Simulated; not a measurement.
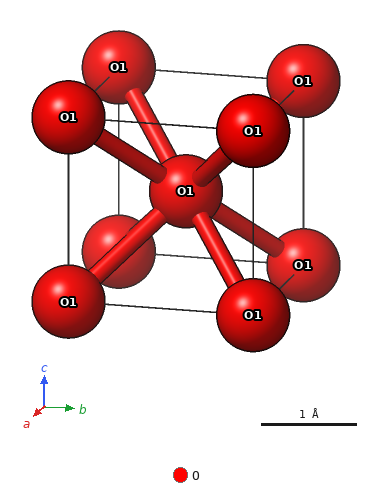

**Figure 1.** The starting structure (ball-and-stick view of the cell 2 times as large as that of the calculation, set on its symmetry axes, seen slightly off an axis; atoms are numbered from 1 in the order of the input).

**Run report: O, geometry relaxation**

- system: O (Im-3m, 1 atom in the cell)
- method: DFT, PBE, PAW with the program's default frozen-core files, scalar-relativistic, no spin polarisation

The structure was built on a prototype by a generator; it need not be a known phase. Its volume is 0.51 times that of the source entry. It belongs to a series of runs on one base structure; here: bcc relaxed under pressure, PAW files. Figures and captions count atoms from 1; the log counts them from 0 in places.

**Input**
```yaml
crystal:
  lattice:
    - [-1.0071520229, 1.0071520229, 1.0071520229]
    - [1.0071520229, -1.0071520229, 1.0071520229]
    - [1.0071520229, 1.0071520229, -1.0071520229]
  atoms:
    - { symbol: O, position: [0.0, 0.0, 0.0] }
kpoints:
  mp_grid: { grid: [24, 24, 24] }
scf:
  occupations: { method: fermi_dirac, width: 0.08 }
hamiltonian:
  xc: pbe
  pseudopotentials: { kind: paw }
output:
  forces: true
  stress: true
  eigenvalues: true
relax:
  f_tol: 0.005
  max_steps: 40
  cell: { p_target: 420.0, stress_tol: 0.21 }
```

Command:
```bash
dft run input.yaml --threads 1 --pin off --max-ram 3584MiB --backend cpu --events-out ev --progress --plain --runs-dir out
```

**What the program printed**
```
Engine: dft, x86_64-unknown-linux-gnu
Pseudopotentials: kind: paw
Pseudopotential: O, paw, valence charge 6, recommended cutoff 420 eV (normal), O.paw
Functional definition: PBE
  parameter kappa = 0.804
  parameter beta = 0.06672455060314922
  exchange = pbe_x(kappa = kappa, mu = beta*pi^2/3)
  correlation = pbe_c(beta = beta)
Crystal: 1 atoms, lattice volume = 4.086 Å³
Basis set: ecut = 420 eV, 79 PW (Γ), exchange–correlation on 24×24×24 points (8 copies of the dense FFT grid, shifted against one another)
Bands: 7, of which v1, the nominal top of the filled ones, is band 3 counted from 1 (2 counted from 0)
Symmetry: 48 space group operations
Space group: Im-3m (ITA 229), of the structure as read, at distance tolerance 1.6e-5 Å
k-points: 413 of 13824
Non-local potential: O, projectors of the file, l = 0: 2, l = 1: 2, l = 2: 1
PAW form: soft (Blöchl's): semilocal exchange-correlation on the pseudo side does not see the compensation charge
PAW one-centre angular grid: O, 110 points (default); XC on 64 Gauss nodes
Initial density: superposition of atomic densities (neutral atoms: chi_scale 0, normalization atom), corrected by the library's trained network
Initial wavefunctions: pseudopotential atomic-orbital guess
Functional: x = pbe(κ = 0.804, μ = 0.2195149727645171), c = pbe(β = 0.06672455060314922)
SCF iter   1: F=—  HF=-559.785742 eV  |F-HF|=—  |Δ(HF+E_count)|=         —  Δρ=3.70e-2  dr2=2.35e-2  ethr=1.77e-3  ⟨swp⟩=4.9  Hψ=20083  notcnv=0
preconditioner: auto → none  [metal: Δε(μ)=0.013 eV  Ē_g=36.894 eV  σ=0.080 eV  W_gap=0.04  n_scr=0 (ndim 8)  ℏωp=45.0 eV  f_vac=0.000  D(μ)=0.50/eV (n_scr^D=12)]
SCF iter   2: F=—  HF=-559.778005 eV  |F-HF|=—  |Δ(HF+E_count)|=   7.74e-3  Δρ=1.21e-2  dr2=2.36e-3  ethr=3.92e-4  ⟨swp⟩=2.0  Hψ=7663  notcnv=0  defer=12
SCF iter   3: F=—  HF=-559.777730 eV  |F-HF|=—  |Δ(HF+E_count)|=   2.75e-4  Δρ=1.82e-3  dr2=1.87e-5  ethr=3.94e-5  ⟨swp⟩=2.8  Hψ=5070  notcnv=0  defer=12
SCF iter   4: F=—  HF=-559.777751 eV  |F-HF|=—  |Δ(HF+E_count)|=   2.12e-5  Δρ=3.13e-4  dr2=1.71e-6  ethr=3.12e-7  ⟨swp⟩=2.3  Hψ=4043  notcnv=0  defer=12
iter 5 did not close the SCF: its close was put off for the readings that it lacked (scf_convergence_deferred on its scf_iter line)
SCF iter   5: F=-559.777750 eV  HF=-559.777750 eV  |F-HF|=1.18e-9  |Δ(HF+E_count)|=   7.28e-7  Δρ=6.64e-6  dr2=5.08e-10  ethr=2.85e-8  ⟨swp⟩=2.3  Hψ=3944  notcnv=0  defer=12
SCF iter   6: F=-559.777750 eV  HF=-559.777750 eV  |F-HF|=4.47e-11  |Δ(HF+E_count)|=   1.44e-9  Δρ=1.97e-6  dr2=6.96e-11  ethr=8.47e-12  ⟨swp⟩=1.2  Hψ=8674  notcnv=0
SCF 1 converged in 6 iterations: F = -559.777750 eV  dr2 = 6.96e-11
  greatest PAW one-centre occupation: 0.929 electrons in one spin orbital (limit 2), on the O atom at site 0 (counted from 0), in its partial waves of l = 0
relax step   1: F+E_penalty+E_count = -559.77775044 eV  Δ(F+E_penalty+E_count) = +0.000e0 eV  max|allowed force component| = 0.000e0 eV/Å  Δτ_max = 0.0000 Å  P = +404.729 GPa  Ω = 4.086 Å³  (6 SCF iters, dr2 threshold 1.00e-7 eV, accepted)
Crystal: 1 atoms, lattice volume = 4.047 Å³
Initial density: handed on by an earlier stage of this run
Initial wavefunctions: those handed on with the density
iter 1 solved again at ethr=2.76e-6 eV; its pass at ethr=3.10e-3 eV (dr2=1.66e-4 eV) is discarded
SCF iter   1: F=—  HF=-559.676693 eV  |F-HF|=—  |Δ(HF+E_count)|=         —  Δρ=3.03e-3  dr2=1.66e-4  ethr=2.76e-6  ⟨swp⟩=1.0  Hψ=24855  notcnv=0
preconditioner: auto → none  [metal: Δε(μ)=0.009 eV  Ē_g=37.158 eV  σ=0.080 eV  W_gap=0.03  n_scr=0 (ndim 8)  ℏωp=45.2 eV  f_vac=0.000  D(μ)=0.50/eV (n_scr^D=12)]
SCF iter   2: F=—  HF=-559.676633 eV  |F-HF|=—  |Δ(HF+E_count)|=   6.04e-5  Δρ=8.52e-4  dr2=1.34e-5  ethr=2.76e-6  ⟨swp⟩=1.9  Hψ=3860  notcnv=0
SCF iter   3: F=—  HF=-559.676629 eV  |F-HF|=—  |Δ(HF+E_count)|=   3.98e-6  Δρ=1.53e-4  dr2=2.14e-7  ethr=2.23e-7  ⟨swp⟩=2.4  Hψ=4111  notcnv=0
SCF iter   4: F=-559.676629 eV  HF=-559.676629 eV  |F-HF|=2.14e-11  |Δ(HF+E_count)|=   2.74e-7  Δρ=9.35e-7  dr2=4.29e-12  ethr=1.67e-9  ⟨swp⟩=4.2  Hψ=12902  notcnv=0
SCF 2 converged in 4 iterations: F = -559.676629 eV  dr2 = 4.29e-12
relax step   2: F+E_penalty+E_count = -559.67662926 eV  Δ(F+E_penalty+E_count) = +1.011e-1 eV  max|allowed force component| = 0.000e0 eV/Å  Δτ_max = 0.0000 Å  P = +419.376 GPa  Ω = 4.047 Å³  energy of the carried Pulay correction = +6.676e-4 eV  (4 SCF iters, dr2 threshold 1.00e-7 eV, accepted)
Crystal: 1 atoms, lattice volume = 4.045 Å³
iter 1 solved again at ethr=5.06e-9 eV; its pass at ethr=3.10e-3 eV (dr2=3.04e-7 eV) is discarded
SCF iter   1: F=—  HF=-559.672285 eV  |F-HF|=—  |Δ(HF+E_count)|=         —  Δρ=1.30e-4  dr2=3.05e-7  ethr=5.06e-9  ⟨swp⟩=1.0  Hψ=23716  notcnv=0
preconditioner: auto → none  [metal: Δε(μ)=0.011 eV  Ē_g=37.164 eV  σ=0.080 eV  W_gap=0.03  n_scr=0 (ndim 8)  ℏωp=45.2 eV  f_vac=0.000  D(μ)=0.50/eV (n_scr^D=12)]
SCF iter   2: F=-559.672283 eV  HF=-559.672283 eV  |F-HF|=6.86e-9  |Δ(HF+E_count)|=   2.39e-6  Δρ=3.63e-5  dr2=2.42e-8  ethr=1.67e-9  ⟨swp⟩=2.1  Hψ=9103  notcnv=0
SCF 3 converged in 2 iterations: F = -559.672283 eV  dr2 = 2.42e-8
relax step   3: F+E_penalty+E_count = -559.67228283 eV  Δ(F+E_penalty+E_count) = +4.346e-3 eV  max|allowed force component| = 0.000e0 eV/Å  Δτ_max = 0.0000 Å  P = +420.002 GPa  Ω = 4.045 Å³  energy of the carried Pulay correction = +6.959e-4 eV  (2 SCF iters, dr2 threshold 1.00e-7 eV, accepted)
Initial wavefunctions: pseudopotential atomic-orbital guess (no wavefunctions were taken with the density)
iter 1 solved again at ethr=4.39e-7 eV; its pass at ethr=3.10e-3 eV (dr2=2.64e-5 eV) is discarded
SCF iter   1: F=—  HF=-559.671667 eV  |F-HF|=—  |Δ(HF+E_count)|=         —  Δρ=1.52e-4  dr2=1.22e-7  ethr=4.39e-7  ⟨swp⟩=2.2  Hψ=27368  notcnv=0
preconditioner: auto → none  [metal: Δε(μ)=0.012 eV  Ē_g=37.164 eV  σ=0.080 eV  W_gap=0.04  n_scr=0 (ndim 8)  ℏωp=45.2 eV  f_vac=0.000  D(μ)=0.50/eV (n_scr^D=12)]
SCF iter   2: F=—  HF=-559.671665 eV  |F-HF|=—  |Δ(HF+E_count)|=   1.90e-6  Δρ=7.28e-5  dr2=3.00e-8  ethr=2.04e-9  ⟨swp⟩=1.6  Hψ=3337  notcnv=0
SCF iter   3: F=—  HF=-559.671665 eV  |F-HF|=—  |Δ(HF+E_count)|=   3.01e-8  Δρ=5.95e-6  dr2=2.01e-10  ethr=5.00e-10  ⟨swp⟩=1.0  Hψ=2922  notcnv=0
SCF iter   4: F=-559.671665 eV  HF=-559.671665 eV  |F-HF|=3.41e-13  |Δ(HF+E_count)|=  1.81e-10  Δρ=2.00e-7  dr2=2.08e-13  ethr=2.94e-12  ⟨swp⟩=3.2  Hψ=6809  notcnv=0
SCF 4 converged in 4 iterations: F = -559.671665 eV  dr2 = 2.08e-13
relax step   4: F+E_penalty+E_count = -559.67166518 eV  Δ(F+E_penalty+E_count) = +6.177e-4 eV  max|allowed force component| = 0.000e0 eV/Å  Δτ_max = 0.0000 Å  P = +419.645 GPa  Ω = 4.045 Å³  stress off target by 3.55e-1 GPa  SCF on the basis re-selected at this cell (its energy is not comparable with the rows above)  (4 SCF iters)
basis re-selected at this cell: Δ(F+E_penalty+E_count) = +6.177e-4 eV, ΔP = -0.358 GPa vs the last step (what re-selecting the basis moved, of the pressure what is left beyond the Pulay correction that the steps carried, after the strain that the cell walked since its last selection, with what the two solves' SCF thresholds leave and, on support functions, any second-order correction that the steps lacked; it is no measure of the basis error at this ecutwfc). This SCF's stress stands 3.55e-1 GPa from its target on what of the cell is left free (relax.cell.stress_tol is 2.10e-1 GPa) and its largest allowed force component is 0.00e0 eV/Å (relax.f_tol is 5.00e-3 eV/Å): not within both, so this SCF does not close the relaxation
Crystal: 1 atoms, lattice volume = 4.044 Å³
iter 1 solved again at ethr=1.64e-9 eV; its pass at ethr=3.10e-3 eV (dr2=9.85e-8 eV) is discarded
SCF iter   1: F=—  HF=-559.669203 eV  |F-HF|=—  |Δ(HF+E_count)|=         —  Δρ=7.39e-5  dr2=9.88e-8  ethr=1.64e-9  ⟨swp⟩=1.0  Hψ=23687  notcnv=0
preconditioner: auto → none  [metal: Δε(μ)=0.013 eV  Ē_g=37.169 eV  σ=0.080 eV  W_gap=0.04  n_scr=0 (ndim 8)  ℏωp=45.2 eV  f_vac=0.000  D(μ)=0.50/eV (n_scr^D=12)]
SCF iter   2: F=-559.669200 eV  HF=-559.669200 eV  |F-HF|=2.24e-9  |Δ(HF+E_count)|=   2.33e-6  Δρ=2.05e-5  dr2=7.69e-9  ethr=1.64e-9  ⟨swp⟩=4.0  Hψ=11885  notcnv=0
SCF 5 converged in 2 iterations: F = -559.669200 eV  dr2 = 7.69e-9
relax step   5: F+E_penalty+E_count = -559.66920026 eV  Δ(F+E_penalty+E_count) = +2.465e-3 eV  max|allowed force component| = 0.000e0 eV/Å  Δτ_max = 0.0000 Å  P = +419.997 GPa  Ω = 4.044 Å³  energy of the carried Pulay correction = +1.577e-5 eV  (2 SCF iters, dr2 threshold 1.00e-7 eV, accepted)
iter 1 solved again at ethr=4.62e-7 eV; its pass at ethr=3.10e-3 eV (dr2=2.77e-5 eV) is discarded
SCF iter   1: F=—  HF=-559.669203 eV  |F-HF|=—  |Δ(HF+E_count)|=         —  Δρ=2.09e-5  dr2=8.01e-9  ethr=4.62e-7  ⟨swp⟩=2.2  Hψ=27340  notcnv=0
eigensolver tolerance schedule: the retry pair's looser diagonalisation over-reported the residual by 3462.60 of it (diagonalisation noise at 1.07 of the residual, at the tolerance the schedule requests for it); recorded, not acted on — ethr = c·dr2/N_el stays at c = 1.0e-1
SCF iter   2: F=—  HF=-559.669200 eV  |F-HF|=—  |Δ(HF+E_count)|=   2.27e-6  Δρ=7.20e-6  dr2=8.13e-10  ethr=1.34e-10  ⟨swp⟩=2.4  Hψ=4123  notcnv=0
SCF iter   3: F=-559.669200 eV  HF=-559.669200 eV  |F-HF|=3.42e-11  |Δ(HF+E_count)|=  3.00e-10  Δρ=1.74e-6  dr2=2.86e-11  ethr=2.94e-12  ⟨swp⟩=3.8  Hψ=7268  notcnv=0
SCF 6 converged in 3 iterations: F = -559.669200 eV  dr2 = 2.86e-11
relax step   6: F+E_penalty+E_count = -559.66920027 eV  Δ(F+E_penalty+E_count) = -1.439e-9 eV  max|allowed force component| = 0.000e0 eV/Å  Δτ_max = 0.0000 Å  P = +419.995 GPa  Ω = 4.044 Å³  stress off target by 4.71e-3 GPa  SCF on the basis re-selected at this cell (its energy is not comparable with the rows above)  (3 SCF iters)
```

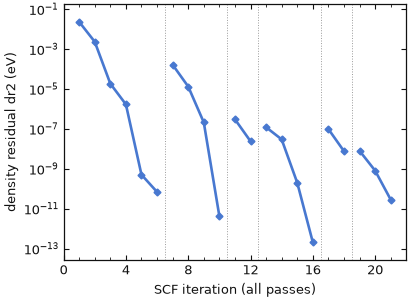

**Figure 2.** Convergence of the self-consistent field: density residual dr2 against the SCF iteration. The dotted lines part the SCF passes of the relaxation: geometry steps, rejected trials and re-solves on a re-selected basis. The 6 passes take 2 to 6 iterations each, 21 in all.

```
basis re-selected at this cell: Δ(F+E_penalty+E_count) = -1.439e-9 eV, ΔP = -0.001 GPa vs the last step (what re-selecting the basis moved, of the pressure what is left beyond the Pulay correction that the steps carried, after the strain that the cell walked since its last selection, with what the two solves' SCF thresholds leave and, on support functions, any second-order correction that the steps lacked; it is no measure of the basis error at this ecutwfc). This SCF's stress stands 4.71e-3 GPa from its target on what of the cell is left free (relax.cell.stress_tol is 2.10e-1 GPa) and its largest allowed force component is 0.00e0 eV/Å (relax.f_tol is 5.00e-3 eV/Å): within both
SCF converged after 3 iterations
Free energy (F): -559.669200 eV
Harris-Foulkes:  -559.669200 eV  (|F-HF|=3.42e-11)
Internal energy: -559.659066 eV  (E = F + TS)
E sigma→0 (E₀):  -559.664133 eV
Entropy (-TS):   -0.010134 eV (-10.134 meV/atom)
Fermi energy:    19.654114 eV
--- Per-component energies (eV) ---
  E_band       = 49.527169
  E_kinetic    = 184.796120
  E_local      = -129.803341  (includes V_loc(G=0)·N_el)
  E_nonlocal   = 50.285731
  E_hartree    = 38.221959
  E_xc         = -76.092654
  E_vxc        = -97.478631  (∫ρ·V_xc dr)
  E_paw        = -157.162346  (= ΣΔE_a)
  E_vpaw       = -34.719062  (= ΣTr[D̂ρ^β])
  E_aug_tail   = 0.002453  (compensation charges beyond the density's cutoff)
  E_ewald      = -469.906988
  E_smearing   = -0.010134  (= −TS)
  E_closure    = 0.000000  (closes the sum)
  Σ components = -559.669200   (vs F -559.669200, Δ=0.00e0)
--- Forces (eV/Å), atoms counted from 1 ---
  atom   1  O      0.00000000    -0.00000000     0.00000000
  max |Σ_I F_I| component: 7.81e-32 eV/Å
--- Stress (GPa, compression-positive) ---
      419.995287       0.000000      -0.000000
        0.000000     419.995287      -0.000000
        0.000000      -0.000000     419.995287
  P = ⅓ Tr σ = 419.9953 GPa (4199.953 kbar)
--- Band table (eV; the first three rows and the last of 413) ---
  k-point 0: bands = ["-12.5978", "24.0627", "24.0627", "24.0627", "56.2845", "65.7744", "65.7744"]
  k-point 1: bands = ["-12.4929", "23.8315", "23.9596", "24.0443", "56.3454", "64.9132", "64.9317"]
  k-point 2: bands = ["-12.1789", "23.1468", "23.6628", "23.9898", "56.4932", "62.3410", "63.1231"]
  k-point 412: bands = ["8.4598", "12.6810", "12.6810", "12.6810", "36.4188", "36.4188", "73.6560"]
--- Relaxed structure (4 steps of the walk, 4 accepted, 2 SCFs on fresh bases) ---
  F+E_penalty+E_count = -559.66920027 eV   max|allowed force component| = 0.000e0 eV/Å   (the final SCF, on the basis selected at the relaxed cell)
  cell:  # Å, volume = 4.0442 Å³
    - [-1.0036731855824557, 1.0036731855824557, 1.0036731855824557]
    - [1.0036731855824557, -1.0036731855824557, 1.0036731855824557]
    - [1.0036731855824557, 1.0036731855824557, -1.0036731855824557]
  atoms:
    - { symbol: O, position: [0.0, 0.0, 0.0] }
```

**Trajectory as extended XYZ (Å, eV, eV/Å), 6 frames, from step=1 to step=6**
```
1
Lattice="-1.0072 1.0072 1.0072 1.0072 -1.0072 1.0072 1.0072 1.0072 -1.0072" Properties=species:S:1:pos:R:3:forces:R:3 step=1 energy=-559.77775 pressure_GPa=404.73
O     0.0000    0.0000    0.0000    0.0000   0.0000   0.0000
1
Lattice="-1.0039 1.0039 1.0039 1.0039 -1.0039 1.0039 1.0039 1.0039 -1.0039" Properties=species:S:1:pos:R:3:forces:R:3 step=2 energy=-559.67663 pressure_GPa=419.38
O     0.0000    0.0000    0.0000    0.0000   0.0000   0.0000
1
Lattice="-1.0038 1.0038 1.0038 1.0038 -1.0038 1.0038 1.0038 1.0038 -1.0038" Properties=species:S:1:pos:R:3:forces:R:3 step=3 energy=-559.67228 pressure_GPa=420.00
O     0.0000    0.0000    0.0000    0.0000   0.0000   0.0000
1
Lattice="-1.0038 1.0038 1.0038 1.0038 -1.0038 1.0038 1.0038 1.0038 -1.0038" Properties=species:S:1:pos:R:3:forces:R:3 step=4 energy=-559.67166 pressure_GPa=419.64
O     0.0000    0.0000    0.0000    0.0000   0.0000   0.0000
1
Lattice="-1.0037 1.0037 1.0037 1.0037 -1.0037 1.0037 1.0037 1.0037 -1.0037" Properties=species:S:1:pos:R:3:forces:R:3 step=5 energy=-559.66920 pressure_GPa=420.00
O     0.0000    0.0000    0.0000    0.0000   0.0000   0.0000
1
Lattice="-1.0037 1.0037 1.0037 1.0037 -1.0037 1.0037 1.0037 1.0037 -1.0037" Properties=species:S:1:pos:R:3:forces:R:3 step=6 energy=-559.66920 pressure_GPa=420.00
O     0.0000    0.0000    0.0000    0.0000   0.0000   0.0000
```

**Key numbers**

```tsv
quantity	value
outcome	converged
space group (tolerance 0.01 Å)	Im-3m (229)
electrons treated	6
free energy	−559.6692 eV
Fermi energy	19.654 eV
pressure	420.00 GPa
final volume	4.04 Å³
largest force (length of the vector) at the end	under 0.001 eV/Å
final cell	a = 1.738 Å, b = 1.738 Å, c = 1.738 Å, α = 109.47°, β = 109.47°, γ = 109.47°
hardware	1 thread of Intel Xeon (Sapphire Rapids), 64 GiB of memory available, shared host
wall time	9 s
peak memory	0.33 GiB
```

**Remarks**

The cell was relaxed to the target pressure of the input; what is minimised is then the enthalpy E + pV.
